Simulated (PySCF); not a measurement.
## Run report: C$_{4}$H$_{7}$ClSi, geometry relaxation

C$_{4}$H$_{7}$ClSi, computed with PBE0-D3(BJ)/def2-SVP geometry optimisation, gas phase (PySCF 2.14.0).

It belongs to a series of runs on one base structure; here: Si replaced by C.

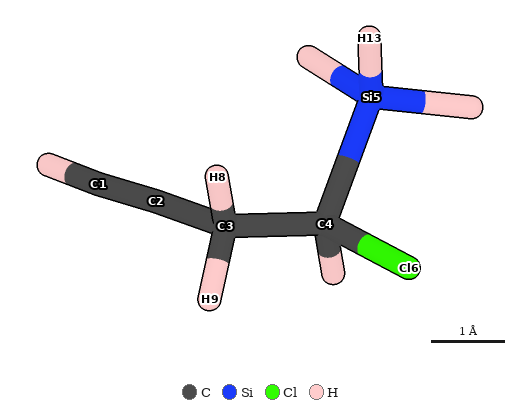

*The starting structure (stick view, seen at a tilt; atoms are numbered from 1 in the order of the input).*

**Input file**
```
{"job": {"xc": "PBE0", "basis": "def2-SVP", "d3": "d3bj", "grid": 1, "shake": 0.01, "kind": "geom"}, "charge": 0, "multiplicity": 1}
C      2.496630     0.624140    -0.698780
C      1.488490    -0.036450    -0.756770
C      0.297480    -0.878220    -0.794410
C     -0.447990    -0.714750     0.500310
Si    -1.308410     0.990550     0.723590
Cl    -1.823450    -1.915320     0.501900
H      3.345800     1.247450    -0.673690
H     -0.286430    -0.600770    -1.650730
H      0.631310    -1.912330    -0.888950
H      0.146290    -0.988430     1.363830
H     -2.052140     0.947590     2.002370
H     -0.250220     2.014730     0.772890
H     -2.231530     1.204930    -0.411890
```

The first line tells a small driver script what to run in PySCF; the rest is the geometry in Å.

Machine: 1 CPU thread, shared host.

Launched with:
```bash
OMP_NUM_THREADS=1 python <driver script> task.json out
```

**Log**
```
step   0  E = -905.43948670  max force = 0.032022
step   1  E = -905.44317738  max force = 0.005082
step   2  E = -905.44340567  max force = 0.001714
step   3  E = -905.44343447  max force = 0.000696
step   4  E = -905.44344566  max force = 0.000368
optimisation converged
```

**Trajectory as extended XYZ (Å, eV, eV/Å), 5 frames, from step=0 to step=4**
```
13
Properties=species:S:1:pos:R:3:forces:R:3 step=0 energy=-24638.26339
C     2.4966    0.6241   -0.6988   -0.4447  -0.1363  -0.0363
C     1.4885   -0.0365   -0.7568   -0.0205  -0.2656  -0.1788
C     0.2975   -0.8782   -0.7944    1.4317   0.3073   0.7733
C    -0.4480   -0.7147    0.5003   -1.6466   0.1408  -0.1746
Si   -1.3084    0.9906    0.7236    0.3458  -0.6068   0.2065
Cl   -1.8235   -1.9153    0.5019    0.0322   0.0043   0.0548
H     3.3458    1.2474   -0.6737    0.7483   0.4718   0.0529
H    -0.2864   -0.6008   -1.6507   -0.7676   0.0456  -0.7478
H     0.6313   -1.9123   -0.8890   -0.0663  -0.4440  -0.2395
H     0.1463   -0.9884    1.3638    0.4645  -0.0149   0.3359
H    -2.0521    0.9476    2.0024   -0.1218   0.0575   0.1547
H    -0.2502    2.0147    0.7729    0.1359   0.3951  -0.0044
H    -2.2315    1.2049   -0.4119   -0.0908   0.0451  -0.1967
13
Properties=species:S:1:pos:R:3:forces:R:3 step=1 energy=-24638.36382
C     2.0828    0.1567   -0.9258    0.2613   0.1129  -0.0140
C     1.1039   -0.5511   -0.9728   -0.1837   0.0128   0.0371
C    -0.1027   -1.3629   -0.9881   -0.2012  -0.0417  -0.1938
C    -0.9331   -1.2036    0.2884    0.2113  -0.0724   0.1722
Si   -1.6491    0.5354    0.5950   -0.1699   0.0509  -0.1102
Cl   -2.3179   -2.3636    0.2380    0.0966   0.1305   0.0086
H     2.9648    0.7722   -0.9014   -0.0546  -0.0269   0.0084
H    -0.7253   -1.0995   -1.8683    0.1229  -0.0582   0.1502
H     0.1701   -2.4250   -1.1070   -0.0271  -0.0243  -0.0130
H    -0.3168   -1.4986    1.1568   -0.0951  -0.0040  -0.0892
H    -2.4342    0.5132    1.8617   -0.0083  -0.0290  -0.0009
H    -0.5879    1.5796    0.6928    0.0627  -0.0649   0.0158
H    -2.5372    0.8547   -0.5630   -0.0149   0.0142   0.0289
13
Properties=species:S:1:pos:R:3:forces:R:3 step=2 energy=-24638.37003
C     2.0870    0.1587   -0.9293   -0.0012  -0.0583  -0.0177
C     1.1030   -0.5457   -0.9742    0.0026   0.0678   0.0141
C    -0.1027   -1.3627   -0.9883   -0.0235  -0.0189  -0.0344
C    -0.9261   -1.1997    0.2915    0.0881   0.0118   0.0432
Si   -1.6583    0.5347    0.5901   -0.0444   0.0278  -0.0381
Cl   -2.3093   -2.3514    0.2439   -0.0450  -0.0222   0.0009
H     2.9694    0.7709   -0.9042   -0.0033   0.0119   0.0072
H    -0.7240   -1.1025   -1.8633    0.0128  -0.0046   0.0195
H     0.1671   -2.4260   -1.1071    0.0030   0.0006  -0.0014
H    -0.3155   -1.4959    1.1591   -0.0029   0.0118  -0.0151
H    -2.4448    0.5018    1.8559   -0.0062  -0.0108  -0.0061
H    -0.5824    1.5628    0.6970    0.0197  -0.0135   0.0140
H    -2.5460    0.8628   -0.5650    0.0002  -0.0035   0.0140
13
Properties=species:S:1:pos:R:3:forces:R:3 step=3 energy=-24638.37081
C     2.0911    0.1570   -0.9337    0.0064  -0.0358  -0.0105
C     1.1034   -0.5421   -0.9760   -0.0145   0.0306   0.0102
C    -0.1019   -1.3606   -0.9878    0.0057  -0.0171   0.0067
C    -0.9230   -1.1976    0.2936    0.0184   0.0203  -0.0057
Si   -1.6639    0.5346    0.5886    0.0014   0.0012  -0.0041
Cl   -2.3075   -2.3508    0.2476   -0.0178  -0.0187   0.0015
H     2.9747    0.7675   -0.9085   -0.0021   0.0107   0.0037
H    -0.7244   -1.1021   -1.8610   -0.0099   0.0058  -0.0104
H     0.1694   -2.4236   -1.1067    0.0050   0.0025   0.0006
H    -0.3126   -1.4909    1.1611    0.0104   0.0034   0.0046
H    -2.4549    0.4938    1.8512   -0.0055  -0.0006  -0.0036
H    -0.5842    1.5585    0.7047    0.0003  -0.0007   0.0084
H    -2.5490    0.8641   -0.5669    0.0021  -0.0015  -0.0012
13
Properties=species:S:1:pos:R:3:forces:R:3 step=4 energy=-24638.37112
C     2.0944    0.1553   -0.9380    0.0086  -0.0148  -0.0037
C     1.1031   -0.5388   -0.9774   -0.0107   0.0125   0.0040
C    -0.1013   -1.3585   -0.9873    0.0084  -0.0082   0.0100
C    -0.9203   -1.1958    0.2953   -0.0189   0.0052  -0.0142
Si   -1.6679    0.5339    0.5884    0.0142  -0.0103   0.0095
Cl   -2.3034   -2.3534    0.2507    0.0034  -0.0048   0.0046
H     2.9785    0.7651   -0.9131   -0.0030   0.0061   0.0008
H    -0.7258   -1.1013   -1.8595   -0.0078   0.0043  -0.0093
H     0.1722   -2.4210   -1.1062    0.0017   0.0015   0.0010
H    -0.3088   -1.4865    1.1628    0.0101   0.0007   0.0035
H    -2.4665    0.4874    1.8460   -0.0038   0.0026  -0.0023
H    -0.5890    1.5576    0.7151   -0.0062   0.0039   0.0034
H    -2.5478    0.8639   -0.5706    0.0040   0.0012  -0.0073
```

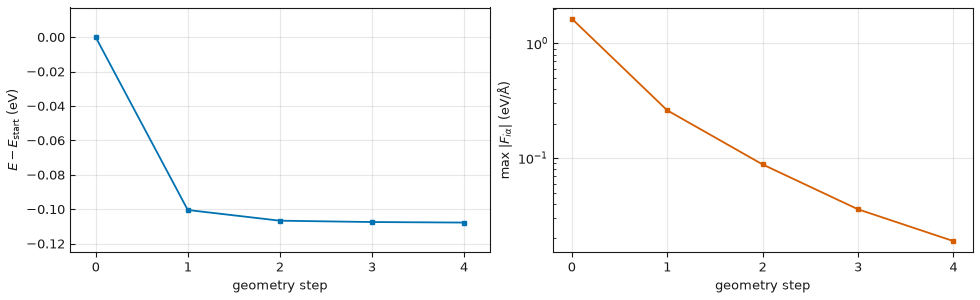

*Progress of the relaxation, step by step (steps are counted from 0).*

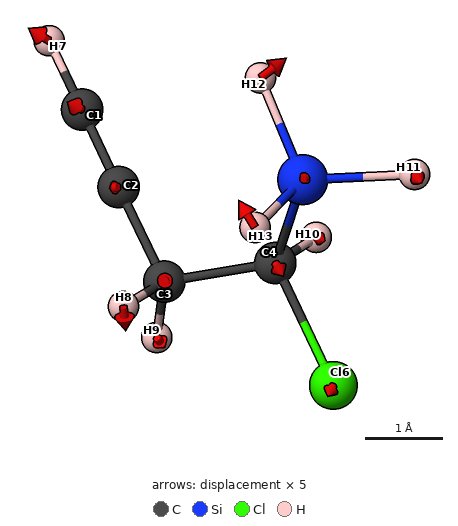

*The starting structure with the displacements as red arrows, magnified 5 times (ball-and-stick view, seen at a tilt). The two geometries are laid on each other by the best rigid fit.*

Over 4 geometry steps the energy falls by 0.108 eV. The largest force component goes from 1.6 to 0.019 eV/Å. The atom that moves furthest after the best rigid fit is H12 (0.092 Å). Largest moves by element: H 0.092 Å, C 0.063 Å, Cl 0.045 Å, Si 0.030 Å. Distances before and after: C3–H8 1.073 → 1.103 Å, C3–C4 1.503 → 1.530 Å, C4–Cl6 1.826 → 1.804 Å, C1–H7 1.054 → 1.074 Å. Among the angles that change: H8–C3–H9 110.0° → 106.2°, C2–C3–C4 108.7° → 112.1°, C4–C3–H8 112.9° → 109.6°. (Atoms are counted from 1 in the order of the input.)

**Summary**

- outcome: converged
- total energy: −905.443446 hartree
- dipole moment: 1.30 D
- point group: C1
- wall time: 34 s
- peak memory: 0.5 GiB

Hardware: one thread of Arm Neoverse V1. The machine was shared with other jobs.
